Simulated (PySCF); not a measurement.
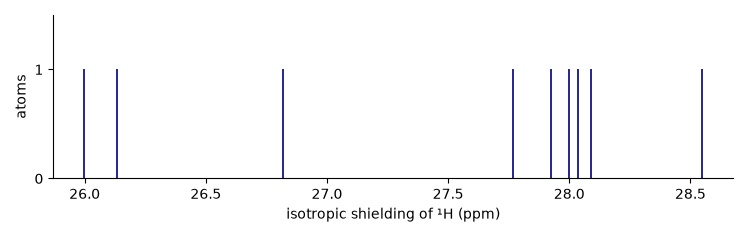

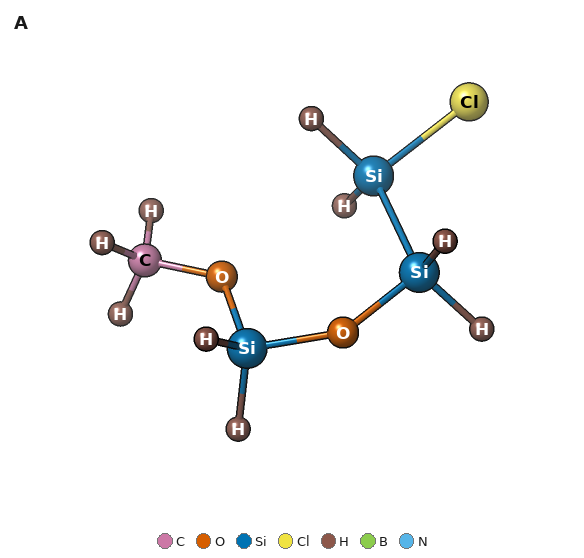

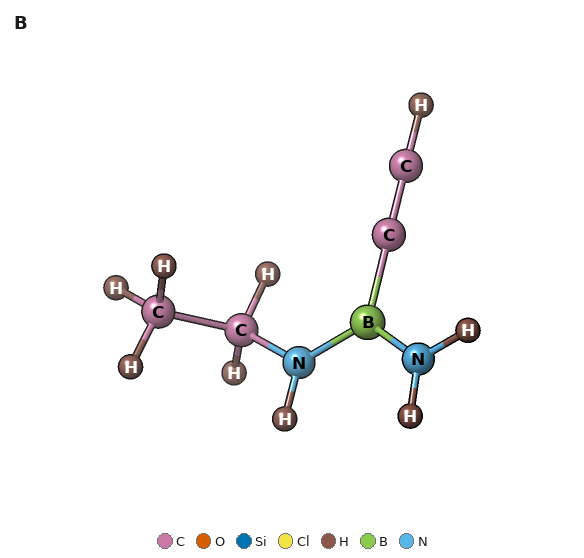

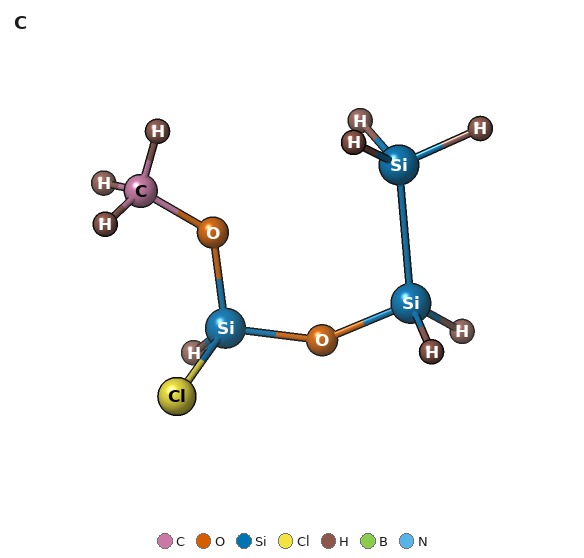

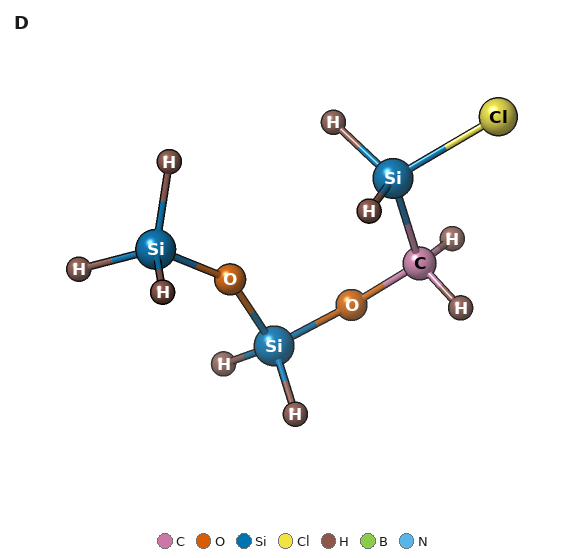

The sticks are computed shieldings of one of the molecules, for one fixed geometry (GFN2-xTB) with near-equal lines merged to their mean. Low shielding means a high chemical shift. Method: GIAO PBE0/pcSseg-1 NMR shielding, non-relativistic, gas phase (PySCF 2.14.0).

Which molecule gives this pattern?

Answer. C, `CO[Si@H](Cl)O[SiH2][SiH3]`. Its 9 H atoms give lines at 26.00, 26.13, 26.82, 27.77, 27.92, 28.00, 28.04, 28.09, 28.55 ppm.

The geometry is semi-empirical. Around Si such bond lengths and angles can be off by a tenth of an ångström or more and by several degrees, and values that hang on the shape move with them.

Run times: 4 timed runs behind this (PBE0/pcSseg-1 NMR shielding; inputs of 16 atoms) took 18 to 50 s of wall time each, on one thread of Intel Xeon Platinum 8259CL or Intel Xeon Platinum 8488C. The hosts were shared with other jobs.
